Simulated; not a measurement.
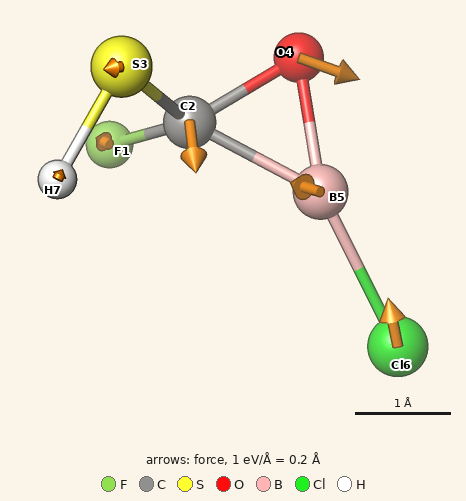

Starting geometry of CHBClFOS (coarse preliminary run) with the computed forces as orange arrows. A ball-and-stick model, seen from a free direction.

The start comes from a force field.

Level of theory: RKS PBE-D4/def2-SVP. Set-up: force threshold 0.03 eV/Å; at most 200 steps.

### What follows when this structure is relaxed?

It isn't relaxed: the largest force vector, on O4, is 3.49 eV/Å. The final displacements follow the starting forces only in part (cosine between the two patterns 0.60). After 7 geometry steps the energy has fallen by 1.058 eV. The largest force component goes from 3.2 to 0.023 eV/Å. Cl6 moves most after the best rigid fit: 0.31 Å. Largest moves by element: Cl 0.31 Å, B 0.26 Å, O 0.24 Å, F 0.22 Å, C 0.14 Å, H 0.13 Å. Some distances before and after: B5–Cl6 1.858 → 1.724 Å, C2–O4 1.371 → 1.499 Å, O4–B5 1.479 → 1.352 Å, C2–B5 1.562 → 1.523 Å. Among the angles between lasting bonds that change: C2–B5–Cl6 142.0° → 159.8°, O4–B5–Cl6 148.7° → 137.6°, C2–B5–O4 53.5° → 62.5°. Among other motions, torsion angles change about O4–B5 by about 45°.

Timing: the run behind this (7 atoms in its input) needed 91 s (wall time) on 4 threads (processor not recorded). Launch command: `dft run in.yaml --threads 4 --pin off --events-out ev --progress --plain --max-ram 10444MiB`. The program was a development build.
